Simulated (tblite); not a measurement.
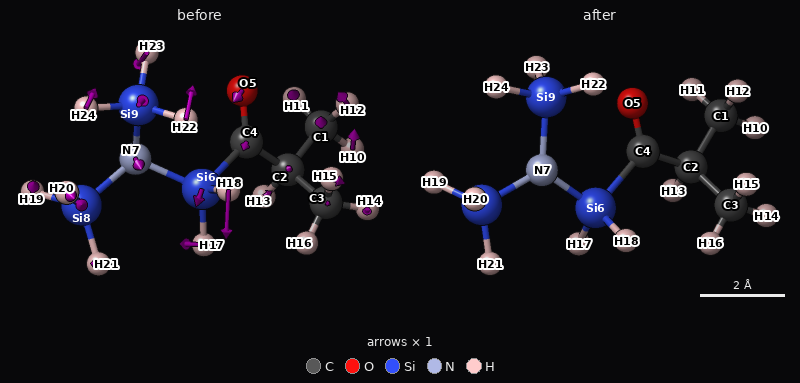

The structure of C$_{4}$H$_{15}$NOSi$_{3}$ before (left) and after (right) a relaxation, at one scale. The purple arrows give the displacements, at their true length.

The picture is a ball-and-stick view, seen at a tilt.

Method: tblite, GFN2-xTB geometry optimisation, gas phase. 

Q: What changed between the two?

A: The energy falls by 26.8 kcal/mol in 212 geometry steps. The atom that moves furthest after the best rigid fit is H18 (1.30 Å). Largest moves by element: H 1.30 Å, Si 0.61 Å, N 0.55 Å, O 0.50 Å, C 0.44 Å. Among the contacts that change: O5–Si9 3.393 → 2.502 Å, C4–Si6 1.852 → 1.909 Å, Si6–N7 1.758 → 1.714 Å, N7–Si9 1.817 → 1.778 Å. Among the angles between lasting bonds that change: Si6–N7–Si9 106.6° → 122.4°, Si8–N7–Si9 105.9° → 118.4°, H22–Si9–H23 111.0° → 121.5°. Among other motions, groups turn about C4–Si6 by about 30°, C2–C3 by about 20°. Cost: 2.6 s on 1 thread of Arm Neoverse V1, on a shared host.
